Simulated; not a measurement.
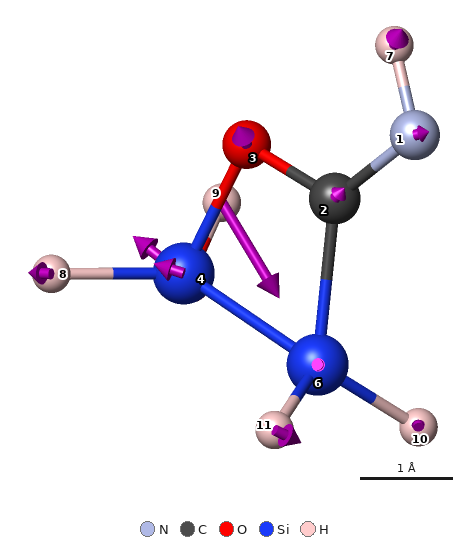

This is a relaxation of CH$_{5}$NO$_{2}$Si$_{2}$. The starting structure is drawn; purple arrows show the displacements, 2 times their true length. The two geometries are superimposed by the best rigid fit.

Style: ball-and-stick. Shown from a free direction.

The run prepares the start of a later molecular dynamics calculation, from a guessed geometry.

Computed with RKS PBE-D4/STO-3G. Set-up: no spin polarisation; force threshold 0.02 eV/Å; at most 40 steps.

Question: Which element moves most?

Answer: Hydrogen: up to 0.61 Å, against 0.40 Å for oxygen.

Question: Describe the change and its energy.

Answer: The energy falls by 114.5 kJ/mol in 9 geometry steps. Largest force component: 3.8 eV/Å at the start, 0.0067 eV/Å at the end. The largest move after the best rigid fit is that of an H atom, 0.61 Å. Largest moves by element: H 0.61 Å, O 0.40 Å, Si 0.18 Å, C 0.09 Å, N 0.09 Å. Some distances before and after: O–Si 1.656 → 1.803 Å, Si–Si 2.121 → 2.260 Å, O–Si 1.634 → 1.718 Å, C–Si 1.832 → 1.910 Å. Among the angles between lasting bonds that change: Si–O–H 116.5° → 104.0°, O–Si–H 108.8° → 103.0°, H–Si–H 114.8° → 109.7°. Among other motions, torsion angles change about O–Si by about 65°.

Limits of the set-up: STO-3G is a minimal basis, so the numbers are rough.

The PBE-D4/STO-3G relaxation behind this (11 atoms in its input) needed 35 s (wall time) on one thread of Arm Neoverse V1, with a peak memory of 0.15 GiB. The command was `dft run input.yaml --threads 1 --pin off --max-ram 2048MiB --backend cpu --events-out ev --progress --plain --runs-dir out`. The host was shared, and the program was a development build.
